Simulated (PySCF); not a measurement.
# C5H8NOS+: a tour of settings

Which settings matter for C5H8NOS+ (`COc1csc[n+]1C`), and how do bad ones show?

Computed with PySCF 2.14.0, with density-fitted response routines of our own, on a single molecule in the gas phase. Atoms count from 0, in the outputs and in this text.

### Step 1. The molecule as given

16 atoms, charge 1, multiplicity 1; geometry from: GFN2-xTB.

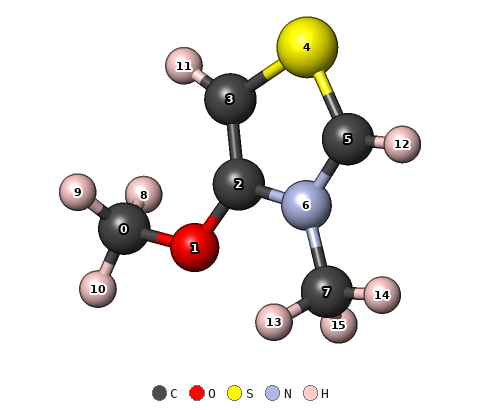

As it starts; carbon dark grey, oxygen red, sulfur yellow, nitrogen light blue, hydrogen pink, atoms numbered; sticks join atoms by distance.

### Step 2. Shielding tensors: PW91/pcSseg-1

The job: settings as JSON, then the geometry in Å.

```
{"job": {"kind": "nmr", "xc": "PW91", "basis": "pcSseg-1", "pop": true}, "charge": 1, "multiplicity": 1}
C     -2.470074    -0.116343     0.065311
O     -1.116720    -0.555138     0.140547
C     -0.162189     0.332127    -0.071736
C     -0.209795     1.665796    -0.368310
S      1.370235     2.313625    -0.537741
C      2.038833     0.806599    -0.212576
N      1.131577    -0.133337     0.010776
C      1.413109    -1.513832     0.313729
H     -2.700970     0.264630    -0.931007
H     -2.672411     0.650829     0.814705
H     -3.072007    -0.998382     0.270210
H     -1.074392     2.284911    -0.492991
H      3.095369     0.612789    -0.186842
H      0.984427    -1.770504     1.283422
H      2.486768    -1.680563     0.329477
H      0.950641    -2.154262    -0.438385
```

Method: GIAO PW91/pcSseg-1 NMR shielding, non-relativistic, gas phase.

Command:

```console
OMP_NUM_THREADS=1 python probes_run.py task.json out
```

The driver reads the jobs from task.json and runs them one after another.

Output:

```text
coarse grid: 14168 points
cycle   1  E = -722.9134354410  dE =  1.525e+00  |g| = 6.442e-01  |ddm| = 3.797e+00
cycle   2  E = -722.3891075878  dE =  5.243e-01  |g| = 1.653e+00  |ddm| = 1.878e+00
cycle   3  E = -722.9651707282  dE = -5.761e-01  |g| = 3.392e-01  |ddm| = 1.624e+00
cycle   4  E = -722.9904579594  dE = -2.529e-02  |g| = 1.518e-01  |ddm| = 4.406e-01
cycle   5  E = -722.9950485358  dE = -4.591e-03  |g| = 8.061e-02  |ddm| = 2.004e-01
cycle   6  E = -722.9964713814  dE = -1.423e-03  |g| = 2.911e-02  |ddm| = 8.937e-02
cycle   7  E = -722.9966663060  dE = -1.949e-04  |g| = 9.048e-03  |ddm| = 3.052e-02
cycle   8  E = -722.9966852888  dE = -1.898e-05  |g| = 2.819e-03  |ddm| = 8.766e-03
cycle   9  E = -722.9966868310  dE = -1.542e-06  |g| = 1.129e-03  |ddm| = 3.017e-03
final grid: 132968 points
cycle  10  E = -723.0786491901  dE = -3.552e-05  |g| = 1.596e-02  |ddm| = 3.838e-02
cycle  11  E = -723.0784652121  dE =  1.840e-04  |g| = 3.335e-02  |ddm| = 3.524e-02
cycle  12  E = -723.0786952757  dE = -2.301e-04  |g| = 5.426e-03  |ddm| = 2.870e-02
cycle  13  E = -723.0787022098  dE = -6.934e-06  |g| = 1.217e-03  |ddm| = 5.084e-03
cycle  14  E = -723.0787024776  dE = -2.679e-07  |g| = 5.493e-04  |ddm| = 1.513e-03
cycle  15  E = -723.0787025645  dE = -8.690e-08  |g| = 1.226e-04  |ddm| = 6.879e-04
cycle  16  E = -723.0787025683  dE = -3.800e-09  |g| = 3.533e-05  |ddm| = 1.468e-04
cycle  17  E = -723.0787025686  dE = -2.303e-10  |g| = 1.230e-05  |ddm| = 3.047e-05
converged SCF energy = -723.0787025686

GIAO shielding tensors (ppm)
atom      isotropic    diamagn.    paramagn.     s11        s22        s33       span
  0 C      118.073     245.652    -127.580     85.757     89.445    179.015     93.258
  1 O      194.747     402.188    -207.441     64.966    222.575    296.701    231.735
  2 C       19.397     252.932    -233.535    -45.258     34.001     69.448    114.706
  3 C       79.193     262.940    -183.747     24.142     61.513    151.924    127.782
  4 S      221.929    1055.800    -833.871     27.328    173.647    464.811    437.484
  5 C       29.132     254.527    -225.396    -57.009     24.858    119.546    176.555
  6 N       37.563     336.178    -298.615    -45.311      4.027    153.972    199.283
  7 C      142.313     245.921    -103.607    117.324    129.375    180.241     62.917
  8 H       27.321      29.059      -1.738     23.937     24.712     33.315      9.378
  9 H       27.321      29.060      -1.739     23.942     24.704     33.318      9.376
 10 H       26.529      27.745      -1.215     22.202     24.938     32.449     10.247
 11 H       25.112      31.637      -6.525     20.494     27.005     27.835      7.341
 12 H       23.283      28.690      -5.407     19.594     24.165     26.089      6.495
 13 H       27.504      29.346      -1.843     22.854     26.013     33.645     10.791
 14 H       27.464      27.809      -0.345     22.237     26.966     33.190     10.952
 15 H       27.502      29.366      -1.864     22.838     26.043     33.624     10.786
```

Run time: 2.5 min. Hardware: 1 thread of Intel Xeon at 2.50GHz, shared host; peak memory 0.7 GiB.

The references, computed at this level on geometries of the same kind, shield at (ppm): 1H TMS 31.65, 13C TMS 181.5, 15N NH3 266.9, 17O H2O 336.1. Their shielding less the atom's gives the shift. The references are single molecules in the gas phase, so shifts against H2O, NH3, PH3, H3PO4 or CFCl3 are not on the usual liquid scales and can be off by tens of ppm. Atoms listed in one row are averaged.

```
        atoms                                              environment  σ (ppm)  δ (ppm)
           C2                           aromatic carbon bearing oxygen     19.4    162.1
           C5                 aromatic CH between two ring heteroatoms     29.1    152.3
           C3                      aromatic CH next to the ring sulfur     79.2    102.3
           C0                                methyl carbon bonded to O    118.1     63.4
           C7                                methyl carbon bonded to N    142.3     39.2
          H12  hydrogen on an aromatic CH between two ring heteroatoms    23.28     8.37
          H11       hydrogen on an aromatic CH next to the ring sulfur    25.11     6.54
  H8, H9, H10                  hydrogen on a methyl carbon bonded to O    27.06     4.59
H13, H14, H15                  hydrogen on a methyl carbon bonded to N    27.49     4.16
           O1                                             ether oxygen    194.7    141.4
           S4                                     aromatic ring sulfur      222        –
           N6                                   cationic ring nitrogen     37.6    229.4
```

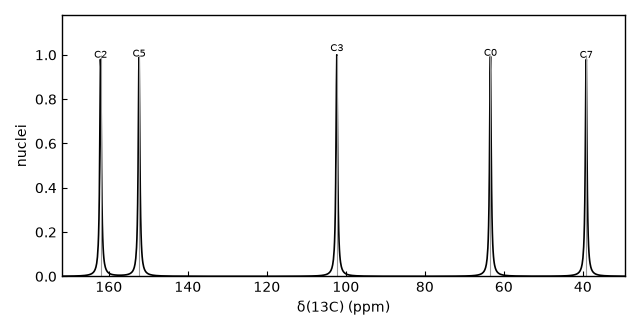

13C lines at the computed shifts, without couplings. Lines are broadened to a width of 0.49 ppm (Lorentzian).

The run also stored atomic charges by several schemes (e):

```
atoms  Mulliken    IAO  Hirshfeld  ESP fit
   C0     -0.01  -0.23       0.01    -0.15
   O1     -0.42  -0.26      -0.05    -0.24
   C2      0.60   0.28       0.13     0.40
   C3     -0.33  -0.39      -0.07    -0.47
   S4      0.45   0.56       0.28     0.38
   C5      0.09  -0.18       0.05    -0.33
   N6     -0.59   0.01       0.05     0.22
   C7      0.00  -0.33      -0.02    -0.32
```

IAO charges:

C0 -0.23; O1 -0.26; C2 0.28; C3 -0.39; S4 0.56; C5 -0.18; N6 0.01; C7 -0.33; H8 0.16; H9 0.16; H10 0.20; H11 0.21; H12 0.22; H13 0.20; H14 0.19; H15 0.20

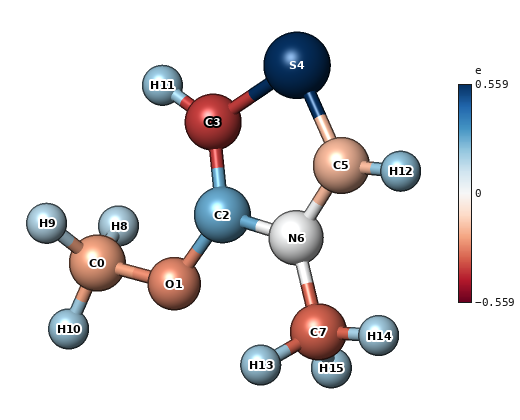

IAO charges, as colours on the atoms.

Mayer bond orders: C0–O1 0.86, O1–C2 1.16, C2–C3 1.44, C3–S4 1.19, S4–C5 1.32, C5–N6 1.34, N6–C7 0.90, N6–C2 1.02.

Ring of atoms C2, C3, S4, C5, N6: NICS(0) -13.3, NICS(1) -10.2, NICS(1)zz -23.5 ppm (means of both faces).

The fields below are evaluated on a grid from the run's orbitals.

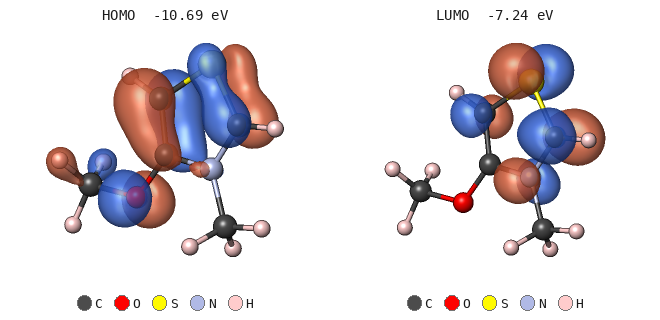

PW91/pcSseg-1 orbitals near the gap, drawn at the value that encloses 70 % of each; the two colours are the two signs.

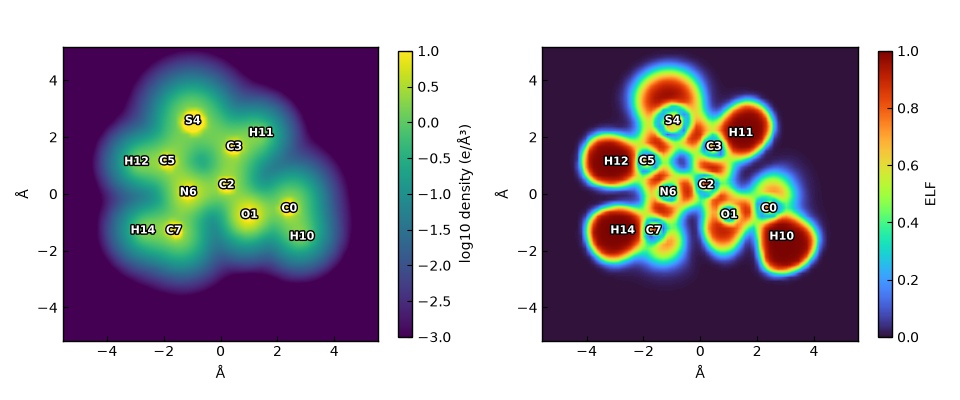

Density (left) and ELF (right) in a plane through or near 12 of the atoms.

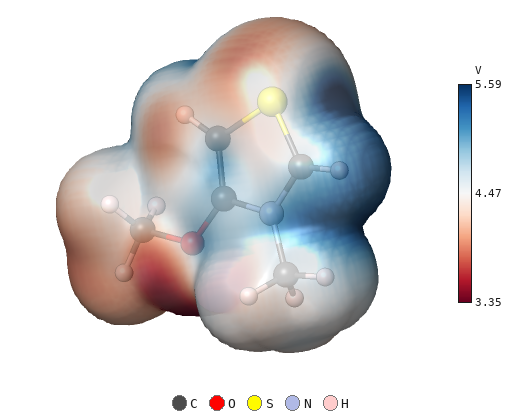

Electrostatic potential on the surface of density 0.002 e/bohr³; red is low, blue high. It runs from 3.35 V near O1 to 5.59 V near H12.

### Step 3. J couplings: PBE0/6-31++G**

Same as in step 2 but for these lines:

```diff
@@ -1,2 +1,2 @@
-{"job": {"kind": "nmr", "xc": "PW91", "basis": "pcSseg-1", "pop": true}, "charge": 1, "multiplicity": 1}
+{"job": {"kind": "j", "xc": "PBE0", "basis": "6-31++G**", "grid": 3}, "charge": 1, "multiplicity": 1}
 C     -2.470074    -0.116343     0.065311
```

With the program's defaults for keys left out, this is: PBE0/6-31++G** indirect spin-spin coupling, non-relativistic, gas phase.

Output:

```text
coarse grid: 14168 points
cycle   1  E = -722.7582583763  dE =  1.830e+00  |g| = 5.257e-01  |ddm| = 6.167e+00
cycle   2  E = -722.6603289780  dE =  9.793e-02  |g| = 8.661e-01  |ddm| = 4.055e+00
cycle   3  E = -722.8172073375  dE = -1.569e-01  |g| = 1.017e-01  |ddm| = 2.324e+00
cycle   4  E = -722.8190907533  dE = -1.883e-03  |g| = 5.520e-02  |ddm| = 3.718e-01
cycle   5  E = -722.8198441329  dE = -7.534e-04  |g| = 1.674e-02  |ddm| = 1.715e-01
cycle   6  E = -722.8199021723  dE = -5.804e-05  |g| = 6.018e-03  |ddm| = 3.669e-02
cycle   7  E = -722.8199105871  dE = -8.415e-06  |g| = 1.086e-03  |ddm| = 1.595e-02
final grid: 195920 points
cycle   8  E = -722.7394301345  dE = -2.629e-05  |g| = 1.229e-02  |ddm| = 1.078e-01
cycle   9  E = -722.7393834535  dE =  4.668e-05  |g| = 1.892e-02  |ddm| = 6.982e-02
cycle  10  E = -722.7394651320  dE = -8.168e-05  |g| = 2.089e-03  |ddm| = 5.127e-02
cycle  11  E = -722.7394660849  dE = -9.529e-07  |g| = 3.441e-04  |ddm| = 3.904e-03
cycle  12  E = -722.7394661048  dE = -1.990e-08  |g| = 1.731e-04  |ddm| = 8.167e-04
cycle  13  E = -722.7394661117  dE = -6.874e-09  |g| = 5.623e-05  |ddm| = 3.897e-04
cycle  14  E = -722.7394661126  dE = -8.936e-10  |g| = 1.879e-05  |ddm| = 2.148e-04
converged SCF energy = -722.7394661126

Indirect spin-spin couplings (Hz)
  i      j    bonds     total        FC       PSO       DSO        SD
  0 C    1 O    1      8.775    10.202    -1.295    -0.132         -
  0 C    2 C    2     -0.018     0.238    -0.248    -0.007         -
  0 C    3 C    3      2.308     2.336    -0.065     0.038         -
  0 C    6 N    3     -1.175    -1.194     0.013     0.032    -0.027
  0 C    8 H    1    157.208   156.431     0.022     0.755         -
  0 C    9 H    1    157.204   156.427     0.022     0.755         -
  0 C   10 H    1    168.723   168.062    -0.032     0.692         -
  0 C   11 H    4      0.451     0.354    -0.148     0.245         -
  0 C   12 H    5      0.215     0.338     0.214    -0.337         -
  1 O    2 C    1      1.655    -2.640     4.493    -0.198         -
  1 O    3 C    2      1.710     0.066     1.633     0.011         -
  1 O    5 C    3     -0.610    -0.786     0.128     0.048         -
  1 O    6 N    2      5.444     5.733    -0.534     0.012     0.234
  1 O    7 C    3     -1.322    -1.343     0.051    -0.030         -
  1 O    8 H    2     -0.551    -0.134    -0.504     0.088         -
  1 O    9 H    2     -0.553    -0.136    -0.504     0.087         -
  1 O   10 H    2    -10.706   -10.178    -0.551     0.022         -
  1 O   11 H    3      0.775     0.540     0.170     0.066         -
  1 O   12 H    4     -0.747    -0.922    -0.042     0.216         -
  1 O   13 H    4     -0.712    -0.639     0.101    -0.173         -
  1 O   14 H    4     -1.098    -1.149    -0.125     0.176         -
  1 O   15 H    4     -0.729    -0.655     0.102    -0.175         -
  2 C    3 C    1     99.782   105.481    -6.078     0.380         -
  2 C    4 S    2     -0.856    -1.004     0.141     0.008         -
  2 C    5 C    2      5.777     5.551     0.176     0.050         -
  2 C    6 N    1    -29.776   -31.897     2.680    -0.173    -0.386
  2 C    7 C    2      0.063     0.274    -0.224     0.012         -
  2 C    8 H    3      0.764     0.864    -0.190     0.090         -
  2 C    9 H    3      0.768     0.867    -0.189     0.090         -
  2 C   10 H    3     10.442    10.651     0.299    -0.509         -
  2 C   11 H    2      0.889     1.931    -0.889    -0.153         -
  2 C   12 H    3      7.695     7.866     0.323    -0.493         -
  2 C   13 H    3      1.711     1.795    -0.169     0.085         -
  2 C   14 H    3      4.193     4.367     0.250    -0.424         -
  2 C   15 H    3      1.713     1.797    -0.171     0.087         -
  3 C    4 S    1    -11.141    -6.189    -5.002     0.050         -
  3 C    5 C    2      3.140     3.808    -0.703     0.034         -
  3 C    6 N    2     -3.049    -3.560     0.126    -0.022     0.407
  3 C    7 C    3      1.816     1.850     0.055    -0.089         -
  3 C    8 H    4      0.863     0.731    -0.128     0.260         -
  3 C    9 H    4      0.862     0.731    -0.128     0.259         -
  3 C   10 H    4     -0.165    -0.032     0.183    -0.316         -
  3 C   11 H    1    205.983   205.220    -0.347     1.110         -
  3 C   12 H    3      0.733     1.097     0.199    -0.563         -
  3 C   13 H    4     -1.394    -1.315     0.198    -0.277         -
  3 C   14 H    4     -0.281    -0.130     0.224    -0.374         -
  3 C   15 H    4     -1.387    -1.307     0.198    -0.277         -
  4 S    5 C    1    -14.397    -5.953    -8.495     0.051         -
  4 S    6 N    2      0.468     0.352     0.723    -0.000    -0.606
  4 S    7 C    3     -0.794    -0.460    -0.308    -0.026         -
  4 S   11 H    2      6.969     7.996    -0.951    -0.076         -
  4 S   12 H    2      6.051     7.646    -1.501    -0.094         -
  4 S   13 H    4      0.217     0.333    -0.022    -0.094         -
  4 S   14 H    4     -0.178     0.009    -0.106    -0.080         -
  4 S   15 H    4      0.215     0.331    -0.023    -0.094         -
  5 C    6 N    1    -26.851   -30.119     4.149    -0.142    -0.739
  5 C    7 C    2      0.552     0.865    -0.284    -0.029         -
  5 C    8 H    5     -0.421    -0.286     0.104    -0.238         -
  5 C    9 H    5     -0.421    -0.287     0.104    -0.238         -
  5 C   11 H    3      2.600     2.976     0.177    -0.553         -
  5 C   12 H    1    222.780   222.165    -0.506     1.121         -
  5 C   13 H    3      5.601     5.750     0.186    -0.335         -
  5 C   14 H    3      4.426     4.537    -0.290     0.179         -
  5 C   15 H    3      5.643     5.792     0.187    -0.337         -
  6 N    7 C    1    -15.212   -14.813     0.167    -0.124    -0.443
  6 N   11 H    3     -3.756    -3.890    -0.070     0.192     0.013
  6 N   12 H    2     -1.609    -2.283     0.569     0.086     0.019
  6 N   13 H    2      2.521     2.623    -0.060    -0.033    -0.008
  6 N   14 H    2      0.950     0.983    -0.003    -0.013    -0.017
  6 N   15 H    2      2.518     2.620    -0.060    -0.034    -0.008
  7 C   12 H    3      2.194     2.233    -0.034    -0.005         -
  7 C   13 H    1    161.603   160.526     0.297     0.780         -
  7 C   14 H    1    159.208   158.089     0.366     0.753         -
  7 C   15 H    1    161.523   160.445     0.297     0.780         -
  8 H    9 H    2    -12.225   -11.639     1.902    -2.488         -
  8 H   10 H    2    -15.730   -15.041     1.935    -2.624         -
  8 H   11 H    5      0.301    -0.319    -1.031     1.652         -
  8 H   12 H    6     -0.317     0.102     0.720    -1.139         -
  8 H   13 H    6     -0.267     0.031     0.769    -1.067         -
  8 H   14 H    6     -0.302     0.044     0.818    -1.164         -
  9 H   10 H    2    -15.730   -15.040     1.935    -2.625         -
  9 H   11 H    5      0.306    -0.312    -1.025     1.643         -
  9 H   12 H    6     -0.316     0.102     0.720    -1.139         -
  9 H   14 H    6     -0.302     0.045     0.819    -1.165         -
  9 H   15 H    6     -0.266     0.032     0.768    -1.066         -
 10 H   11 H    5     -0.252     0.055     0.804    -1.112         -
 10 H   12 H    6     -0.151     0.226     0.785    -1.162         -
 10 H   14 H    6     -0.257     0.036     0.732    -1.025         -
 11 H   12 H    4      2.261     3.261     1.328    -2.328         -
 11 H   14 H    5      0.319     0.874     1.030    -1.584         -
 12 H   13 H    4     -1.787    -1.489     0.837    -1.135         -
 12 H   14 H    4      0.359    -0.294    -1.082     1.735         -
 12 H   15 H    4     -1.780    -1.479     0.842    -1.143         -
 13 H   14 H    2    -16.605   -16.016     1.906    -2.495         -
 13 H   15 H    2    -19.873   -19.463     1.789    -2.200         -
 14 H   15 H    2    -16.635   -16.047     1.904    -2.491         -
```

Wall time 2.3 min (1 thread of Intel Xeon at 2.50GHz, shared host); peak memory 0.9 GiB.

The basis is not made for couplings: without tight functions at the nuclei these values are rough.

Couplings of 1 Hz or more, nine at most for each number of bonds, with means over like pairs (isotopes 13C, 1H, 15N, 17O, 33S):

```
   pair  bonds  J (Hz)  Fermi contact (Hz)  dihedral (°)
 C5–H12      1   222.8               222.2             –
 C3–H11      1   206.0               205.2             –
  C0–H8      1   161.0               160.3             –
 C7–H13      1   160.8               159.7             –
  C2–C3      1    99.8               105.5             –
  C2–N6      1   -29.8               -31.9             –
  C5–N6      1   -26.9               -30.1             –
  N6–C7      1   -15.2               -14.8             –
  S4–C5      1   -14.4                -6.0             –
H13–H14      2   -17.7               -17.2             –
  H8–H9      2   -14.6               -13.9             –
 S4–H11      2     7.0                 8.0             –
 S4–H12      2     6.1                 7.6             –
  C2–C5      2     5.8                 5.6             –
  O1–N6      2     5.4                 5.7             –
  O1–H8      2    -3.9                -3.5             –
  C3–C5      2     3.1                 3.8             –
  C3–N6      2    -3.0                -3.6             –
 C2–H12      3     7.7                 7.9          -180
 C5–H13      3     5.2                 5.4             –
  C2–H8      3     4.0                 4.1             –
 N6–H11      3    -3.8                -3.9           180
 C5–H11      3     2.6                 3.0          -180
 C2–H13      3     2.5                 2.7             –
  C0–C3      3     2.3                 2.3             0
 C7–H12      3     2.2                 2.2             0
  C3–C7      3     1.8                 1.9          -180
H11–H12      4     2.3                 3.3             –
H12–H13      4    -1.1                -1.1             –
 C3–H13      4    -1.0                -0.9             –
```

The spin-dipole term was solved for some atoms only; pairs without it lack that part.

The response was solved for the nuclei of C, H, N alone, so couplings that need other nuclei can be missing.

Quadrupole couplings from the field gradients of the same density:

```
atom  isotope  eQq/h (MHz)     η
  S4      33S        -26.8  0.46
  O1      17O        -10.4  0.64
  N6      14N       -1.886  0.21
```

Joined with the shifts from before (PW91/pcSseg-1, unscaled), the couplings predict the line list below for 600 MHz.

1H NMR δ 8.37 (dq, J = 2.3, 1.1 Hz, 1H), 6.54 (d, J = 2.3 Hz, 1H), 4.59 (s, 3H), 4.16 (d, J = 1.1 Hz, 3H).

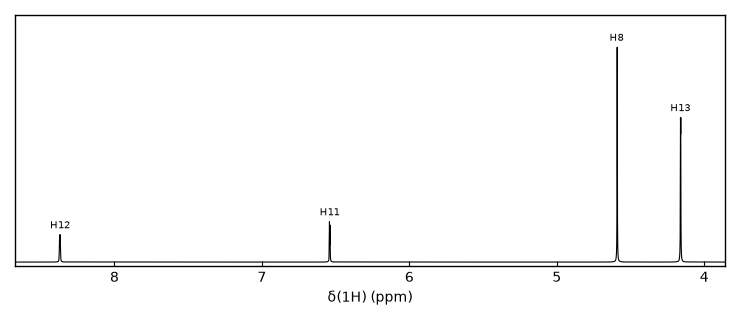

Simulated proton spectrum at 600 MHz, by exact diagonalisation of each spin system; lines 1.2 Hz wide, exchangeable protons uncoupled.

(Continued in part 2 of 2.)
